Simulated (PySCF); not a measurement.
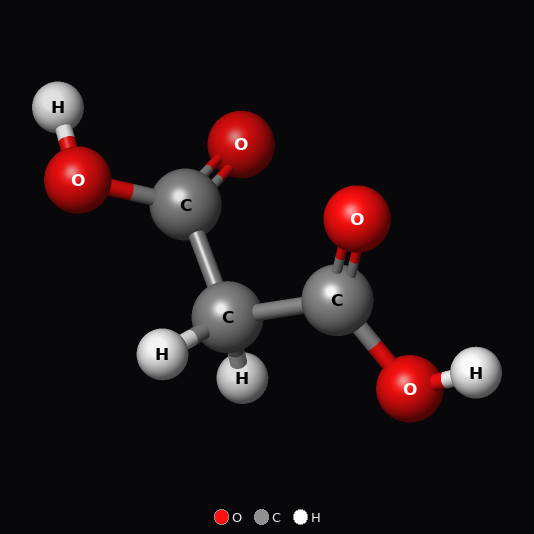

The computed structure is the end point of a PBE0-D3(BJ)/def2-SVP optimisation. No frequency run is at hand to confirm it as a minimum. Level of theory: B3LYP/6-31G*, gas phase (PySCF 2.14.0).

### What is the dipole moment?

2.11 D.

### Estimate the HOMO energy (Kohn–Sham orbital).

−7.70 eV.

### What is the HOMO–LUMO gap?

7.68 eV.

Run time: the B3LYP/6-31G* indirect spin-spin coupling run behind this (11 atoms in its input) took 8.4 s of wall time on one thread (processor not recorded).
